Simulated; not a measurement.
# SbW3: one candidate structure

Aim: relax SbW3 from this start, A15 type (Pm-3n, No. 223), and see where it ends.

Program: an electronic-structure code. Level of theory: DFT PBE, scalar-relativistic, plane waves, PAW. These are calculated values, not measurements.

### 1 Starting point

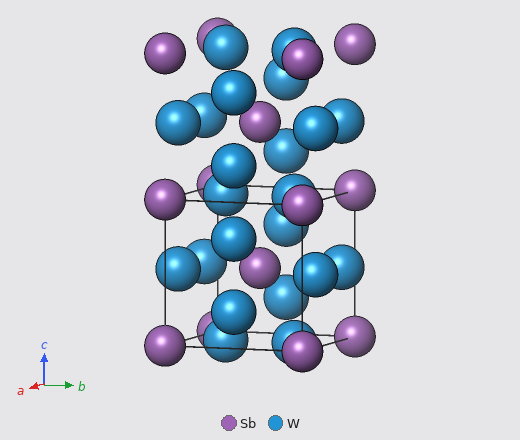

Start, viewed slightly off an axis; antimony purple, tungsten blue. 1×1×2 cells are drawn. Atoms on the faces are drawn again on the opposite ones.

Structure file:

```xyz
8
Lattice="5.3986 0.0000 0.0000 0.0000 5.3986 0.0000 0.0000 0.0000 5.3986" Properties=species:S:1:pos:R:3 pbc="T T T"
Sb    0.0000    0.0000    0.0000
Sb    2.6993    2.6993    2.6993
W     0.0000    2.6993    1.3496
W     0.0000    2.6993    4.0489
W     1.3496    0.0000    2.6993
W     4.0489    0.0000    2.6993
W     2.6993    4.0489    0.0000
W     2.6993    1.3496    0.0000
```

This is candidate A: A15 type (Pm-3n, No. 223).

### 2 Probe: one point at the start (candidate A)

The input, input.yaml:

```yaml
crystal:
  lattice:
    - [5.3985725383, 0.0, 0.0]
    - [0.0, 5.3985725383, 0.0]
    - [0.0, 0.0, 5.3985725383]
  atoms:
    - { symbol: Sb, position: [0.0, 0.0, 0.0] }
    - { symbol: Sb, position: [0.5, 0.5, 0.5] }
    - { symbol: W, position: [0.0, 0.5, 0.25] }
    - { symbol: W, position: [0.0, 0.5, 0.75] }
    - { symbol: W, position: [0.25, 0.0, 0.5] }
    - { symbol: W, position: [0.75, 0.0, 0.5] }
    - { symbol: W, position: [0.5, 0.75, 0.0] }
    - { symbol: W, position: [0.5, 0.25, 0.0] }
basis:
  ecutwfc: 420
kpoints:
  mp_grid: { grid: [4, 4, 4] }
hamiltonian:
  xc: pbe
scf:
  occupations: { method: gaussian, width: 0.1 }
  lower_state_search: "off"
output:
  forces: true
  stress: true
  eigenvalues: true
```

On the command line:

```bash
$ dft run input.yaml --threads 1 --pin off --max-ram 2560MiB --backend cpu --events-out ev --progress --plain --runs-dir out
```

Standard output, shortened:

```text
Warning: RAYON_NUM_THREADS=1 ignored (pool sized by the plan → 1); use --threads N
[...]
Pseudopotentials: kind: paw
Pseudopotential: Sb, paw, valence charge 15, recommended cutoff 420 eV (normal), Sb.paw
Pseudopotential: W, paw, valence charge 14, recommended cutoff 420 eV (normal), W.paw
Functional definition: PBE
[...]
Crystal: 8 atoms, lattice volume = 157.339 Å³
Basis set: ecut = 420 eV, 3071 PW (Γ), exchange–correlation on 80×80×80 points (8 copies of the dense FFT grid, shifted against one another)
Bands: 69, of which v1, the nominal top of the filled ones, is band 57 counted from 1 (56 counted from 0)
Symmetry: 48 space group operations
Space group: Pm-3n (ITA 223), of the structure as read, at distance tolerance 5.4e-5 Å
[...]
Entropy (-TS):   -0.029554 eV (-3.694 meV/atom)
Fermi energy:    17.951189 eV
[...]
--- Forces (eV/Å), atoms counted from 1 ---
  atom   1  Sb     0.00000000     0.00000000    -0.00000000
  atom   2  Sb     0.00000000    -0.00000000     0.00000000
  atom   3  W     -0.00000000    -0.00000000     0.00000000
  atom   4  W     -0.00000000    -0.00000000    -0.00000000
  atom   5  W      0.00000000     0.00000000     0.00000000
  atom   6  W      0.00000000    -0.00000000     0.00000000
  atom   7  W     -0.00000000    -0.00000000     0.00000000
  atom   8  W      0.00000000     0.00000000     0.00000000
[...]
--- Stress (GPa, compression-positive) ---
      -24.492986       0.000000       0.000000
       -0.000000     -24.492986       0.000000
        0.000000       0.000000     -24.492986
  P = ⅓ Tr σ = -24.4930 GPa (-244.930 kbar)
--- Band table (eV; the first three rows and the last of 10) ---
[...]
```

Wall time 8.2 s (1 thread of AMD EPYC 7R43 (Zen 3), shared host); peak memory 0.49 GiB.

Read-out: pressure -24.5 GPa, largest force 0.00 eV/Å, gap on this mesh none (metal). With stress or forces this large, a rough relaxation on a coarse mesh goes ahead of the careful one.

[end of part 1 of 4]
